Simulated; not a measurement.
# States layer by layer in Sc/Au(100)

The density of states of Sc/Au(100), projected onto the atoms of each layer (PBE, 5 × 5 k-points in the plane). Symbols along the top name the layers, the dashed line is the Fermi level. The brightest or darkest 1 % of values share one colour.

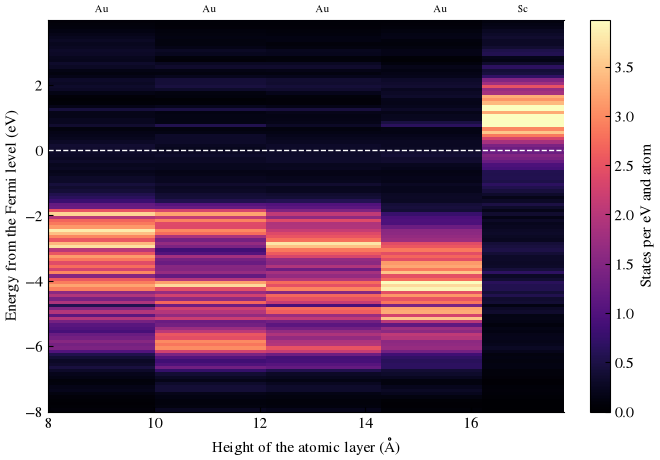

Within 1 eV of the Fermi level the Sc layer at 17.0 Å (one atom a cell, where full layers have four) has the most states, 2.69 per eV and atom, and the Au layer at 13.2 Å the fewest, 0.23. There is one Sc atom to 33.3 Å² of surface. Sc sits on the upper face alone, in hollows; whether it would rather sit elsewhere isn't told here. The lower face is bare. Spin–orbit coupling is left out.

Unless a measurement is named, the values are calculated.

Measured cost: 4.9 min on 4 threads of Arm Neoverse V1, shared host (relaxation of atoms and DOS, PBE, ScAu16, 17 atoms, k-mesh 5×5×1, cutoff 420 eV).
